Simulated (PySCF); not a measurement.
# C9H11N (triplet): open-shell or spin-flip excitations

What do calculations give for the open-shell or spin-flip excitations of C9H11N (triplet) (`Nc1ccc2c(c1)CCC2`)?

Computed with PySCF 2.14.0 and routines of our own; the level stands in each step. Atoms count from 0.

### Step 1. The system as given

21 atoms, charge 0, multiplicity 3; geometry from: GFN2-xTB.

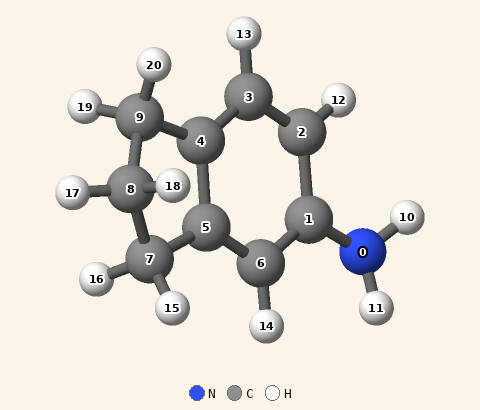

The starting geometry (nitrogen blue, carbon grey, hydrogen white).

### Step 2. Open-shell or spin-flip excitations: unrestricted TDDFT B3LYP/def2-SVP

Job settings and geometry (Å):

```
{"job": {"kind": "uabs", "xc": "B3LYP", "basis": "def2-SVP", "nstates": 10, "tda": false}, "charge": 0, "multiplicity": 3}
N      3.418686    -0.617868    -0.155425
C      2.100394    -0.222092    -0.087159
C      1.851922     1.245396     0.130772
C      0.547512     1.704276     0.197309
C     -0.498194     0.834185     0.024456
C     -0.253171    -0.619841    -0.220874
C      1.041174    -1.093242    -0.256655
C     -1.563395    -1.317764    -0.330196
C     -2.553653    -0.334341     0.314495
C     -1.965096     1.061019     0.050930
H      4.096320    -0.023609     0.296648
H      3.598006    -1.608477    -0.093044
H      2.700976     1.900911     0.211141
H      0.360906     2.755899     0.373775
H      1.237059    -2.146976    -0.410361
H     -1.570120    -2.294593     0.159784
H     -1.833335    -1.481477    -1.382999
H     -3.564177    -0.439001    -0.079630
H     -2.586288    -0.509686     1.391217
H     -2.301479     1.424598    -0.928497
H     -2.272967     1.799626     0.793843
```

Method: unrestricted TDDFT B3LYP/def2-SVP, vertical, gas phase, core orbitals frozen in the response.

Launch:

```sh
$ OMP_NUM_THREADS=1 python excited_run.py task.json out
```

This one command runs all jobs of the session in turn.

The log of the run:

```text
coarse grid: 17656 points
cycle   1  E = -403.7468121647  dE =  1.613e+00  |g| = 3.910e-01  |ddm| = 4.015e+00
cycle   2  E = -403.5777388059  dE =  1.691e-01  |g| = 6.480e-01  |ddm| = 2.713e+00
cycle   3  E = -403.8226046639  dE = -2.449e-01  |g| = 2.044e-01  |ddm| = 2.368e+00
cycle   4  E = -403.8457738022  dE = -2.317e-02  |g| = 5.319e-02  |ddm| = 3.286e-01
cycle   5  E = -403.8476728705  dE = -1.899e-03  |g| = 3.425e-02  |ddm| = 1.644e-01
cycle   6  E = -403.8483527712  dE = -6.799e-04  |g| = 1.219e-02  |ddm| = 5.651e-02
cycle   7  E = -403.8486463626  dE = -2.936e-04  |g| = 8.595e-03  |ddm| = 7.432e-02
cycle   8  E = -403.8487854258  dE = -1.391e-04  |g| = 5.071e-03  |ddm| = 6.167e-02
cycle   9  E = -403.8488249307  dE = -3.950e-05  |g| = 1.553e-03  |ddm| = 3.003e-02
cycle  10  E = -403.8488379572  dE = -1.303e-05  |g| = 1.125e-03  |ddm| = 2.085e-02
cycle  11  E = -403.8488419250  dE = -3.968e-06  |g| = 5.858e-04  |ddm| = 9.737e-03
final grid: 170960 points
cycle  12  E = -403.9269630788  dE = -6.329e-05  |g| = 4.126e-03  |ddm| = 4.716e-02
cycle  13  E = -403.9269606879  dE =  2.391e-06  |g| = 4.808e-03  |ddm| = 1.153e-02
cycle  14  E = -403.9269722650  dE = -1.158e-05  |g| = 5.742e-04  |ddm| = 6.213e-03
cycle  15  E = -403.9269724368  dE = -1.717e-07  |g| = 2.188e-04  |ddm| = 1.050e-03
cycle  16  E = -403.9269724902  dE = -5.344e-08  |g| = 8.104e-05  |ddm| = 6.302e-04
cycle  17  E = -403.9269725069  dE = -1.671e-08  |g| = 8.046e-05  |ddm| = 4.972e-04
cycle  18  E = -403.9269725207  dE = -1.372e-08  |g| = 3.685e-05  |ddm| = 4.912e-04
cycle  19  E = -403.9269725274  dE = -6.785e-09  |g| = 1.941e-05  |ddm| = 5.119e-04
cycle  20  E = -403.9269725286  dE = -1.160e-09  |g| = 9.688e-06  |ddm| = 2.176e-04
cycle  21  E = -403.9269725289  dE = -2.808e-10  |g| = 5.035e-06  |ddm| = 1.124e-04
converged SCF energy = -403.9269725289

Static polarisability (au): isotropic 108.484, principal 58.741 101.495 165.215

<S^2> of the reference = 2.0338 (exact 2.0000)

Excitations
state   eV       nm        f      <S^2>   main configurations
  1   0.9389   1320.5   0.00016   2.030   Ha->La 0.97
  2   1.9194    646.0   0.00836   2.025   Hb->Lb 0.95
  3   2.3554    526.4   0.00611   2.041   Ha->L+1a 0.98
  4   3.0255    409.8   0.00054   2.039   Ha->L+2a 0.99
  5   3.1889    388.8   0.04119   2.038   H-1b->Lb 0.68, Ha->L+7a 0.14
  6   3.2256    384.4   0.00212   2.039   Ha->L+3a 0.93
  7   3.5668    347.6   0.00528   2.039   Ha->L+4a 0.96
  8   3.8364    323.2   0.00014   2.047   H-2b->Lb 0.98
  9   3.9711    312.2   0.00757   2.040   Ha->L+5a 0.98
 10   4.0156    308.8   0.00150   2.040   Ha->L+6a 0.99
```

Wall time 5.8 min (1 thread of Intel Xeon at 2.50GHz, shared host); peak memory 0.81 GiB.

In short:

| quantity | value |
| --- | --- |
| ⟨S²⟩ | 2.034 |

Löwdin spin populations:

N0 0.19; C1 0.34; C2 0.58; C3 -0.09; C4 0.43; C5 0.49; C6 -0.06; C7 -0.01; C8 0.01; C9 0.00; H10 0.01; H11 0.00; H12 0.00; H13 0.00; H14 0.00; H15 0.02; H16 0.04; H17 0.00; H18 0.00; H19 0.03; H20 0.01

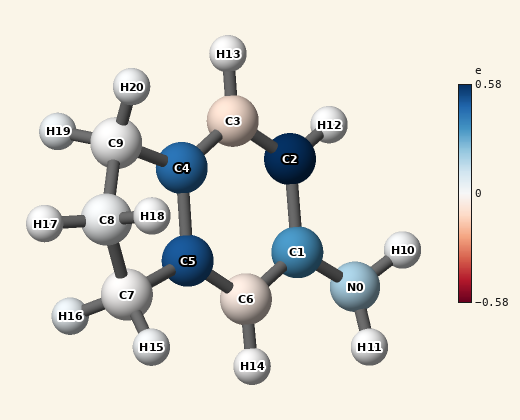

Löwdin spin populations, as colours on the atoms.

### Step 3. Open-shell or spin-flip excitations: collinear spin-flip TDA M06-2X/def2-SVP

The job, as its differences from that of step 2:

```diff
@@ -1,2 +1,2 @@
-{"job": {"kind": "uabs", "xc": "B3LYP", "basis": "def2-SVP", "nstates": 10, "tda": false}, "charge": 0, "multiplicity": 3}
+{"job": {"kind": "uabs", "xc": "M06-2X", "basis": "def2-SVP", "nstates": 8, "spin_flip": true}, "charge": 0, "multiplicity": 3}
 N      3.418686    -0.617868    -0.155425
```

With the program's defaults for keys left out, this is: collinear spin-flip TDA M06-2X/def2-SVP, vertical, gas phase, core orbitals frozen in the response.

The log of the run:

```text
coarse grid: 78936 points
cycle   1  E = -403.6544722942  dE =  2.281e+00  |g| = 3.022e-01  |ddm| = 3.875e+00
cycle   2  E = -403.6733158303  dE = -1.884e-02  |g| = 2.993e-01  |ddm| = 9.205e-01
cycle   3  E = -403.7189988611  dE = -4.568e-02  |g| = 7.269e-02  |ddm| = 5.094e-01
cycle   4  E = -403.7223124720  dE = -3.314e-03  |g| = 4.096e-02  |ddm| = 1.663e-01
cycle   5  E = -403.7238809570  dE = -1.568e-03  |g| = 1.574e-02  |ddm| = 9.813e-02
cycle   6  E = -403.7244270265  dE = -5.461e-04  |g| = 9.585e-03  |ddm| = 7.068e-02
cycle   7  E = -403.7250512172  dE = -6.242e-04  |g| = 7.132e-03  |ddm| = 1.234e-01
cycle   8  E = -403.7253099063  dE = -2.587e-04  |g| = 3.481e-03  |ddm| = 9.793e-02
cycle   9  E = -403.7253643651  dE = -5.446e-05  |g| = 2.031e-03  |ddm| = 3.716e-02
cycle  10  E = -403.7253929782  dE = -2.861e-05  |g| = 1.385e-03  |ddm| = 2.700e-02
cycle  11  E = -403.7254140123  dE = -2.103e-05  |g| = 8.032e-04  |ddm| = 2.850e-02
cycle  12  E = -403.7254227501  dE = -8.738e-06  |g| = 5.307e-04  |ddm| = 1.797e-02
final grid: 170960 points
cycle  13  E = -403.7250052628  dE = -5.692e-06  |g| = 1.232e-03  |ddm| = 1.077e-02
cycle  14  E = -403.7250061919  dE = -9.291e-07  |g| = 1.160e-03  |ddm| = 3.469e-03
cycle  15  E = -403.7250070695  dE = -8.776e-07  |g| = 3.214e-04  |ddm| = 1.713e-03
cycle  16  E = -403.7250074156  dE = -3.462e-07  |g| = 2.708e-04  |ddm| = 1.466e-03
cycle  17  E = -403.7250079750  dE = -5.594e-07  |g| = 1.691e-04  |ddm| = 2.959e-03
cycle  18  E = -403.7250083544  dE = -3.794e-07  |g| = 1.184e-04  |ddm| = 3.367e-03
cycle  19  E = -403.7250085033  dE = -1.489e-07  |g| = 4.002e-05  |ddm| = 2.886e-03
cycle  20  E = -403.7250085173  dE = -1.402e-08  |g| = 2.107e-05  |ddm| = 8.273e-04
cycle  21  E = -403.7250085208  dE = -3.463e-09  |g| = 1.064e-05  |ddm| = 4.470e-04
cycle  22  E = -403.7250085215  dE = -6.831e-10  |g| = 6.127e-06  |ddm| = 1.615e-04
converged SCF energy = -403.7250085215

<S^2> of the reference = 2.0393 (exact 2.0000)

Spin-flip excitations, energies against the reference
state   eV       nm        f      <S^2>   main configurations
  1  -3.4674        -   0.00000   0.059   Ha->Lb 0.97
  2  -0.2797    388.9   0.00035   2.111   H-1a->Lb 0.41, Ha->L+1b 0.28, Ha->L+2b 0.18
  3   0.6817    298.8   0.08424   0.926   Ha->L+1b 0.49, Ha->L+2b 0.18, H-1a->Lb 0.13, H-2a->Lb 0.12
  4   1.7347    238.3   0.48023   0.234   Ha->L+2b 0.44, H-1a->Lb 0.41
  5   2.5544    205.9   0.68016   0.982   H-2a->Lb 0.77, Ha->L+1b 0.16
  6   2.8936    194.9   0.00178   1.043   Ha->L+3b 0.48, H-3a->Lb 0.15, Ha->L+2b 0.10
  7   3.0917    189.0   0.01326   1.033   Ha->L+3b 0.35, H-3a->Lb 0.24
  8   3.7070    172.8   0.00186   1.051   Ha->L+4b 0.67, Ha->L+5b 0.24
```

Run time: 3.5 min. Hardware: 1 thread of Intel Xeon at 2.50GHz, shared host; peak memory 0.74 GiB.

The ⟨S²⟩ below is that of the reference state, of multiplicity 3.

From this job:

| quantity | value |
| --- | --- |
| low spin less high spin | -3.188 eV |
| ⟨S²⟩ | 2.039 |

### Step 4. Open-shell or spin-flip excitations: B3LYP/def2-SVPP+

The job, as its differences from that of step 3:

```diff
@@ -1,2 +1,2 @@
-{"job": {"kind": "uabs", "xc": "M06-2X", "basis": "def2-SVP", "nstates": 8, "spin_flip": true}, "charge": 0, "multiplicity": 3}
+{"job": {"kind": "uabs", "xc": "B3LYP", "basis": "def2-SVPP+", "nstates": 25, "tda": false, "scf": {"conv": 0.1, "max_cycle": 51}}, "charge": 0, "multiplicity": 3}
 N      3.418686    -0.617868    -0.155425
```

Method: B3LYP/def2-SVPP+.

The log of the run:

```text
KeyError: 'Basis set def2-SVPP+ does not exist'
```

Wall time 0.02 s (1 thread of Intel Xeon at 2.50GHz, shared host).

Why it failed: The input was refused with the message shown. Cure: check the setting that the message names.

### Step 5. What came out

| quantity | value |
| --- | --- |
| lowest and brightest state of nearly pure spin, of 10 (step 2, unrestricted TDDFT B3LYP/def2-SVP) | 0.94 eV; 3.19 eV, f = 0.041 |
| low spin less high spin (step 3, collinear spin-flip TDA M06-2X/def2-SVP) | -3.188 eV |
| runs | 1 failed, 0 ended on unsound input |

The values above hold for this geometry and these levels alone.
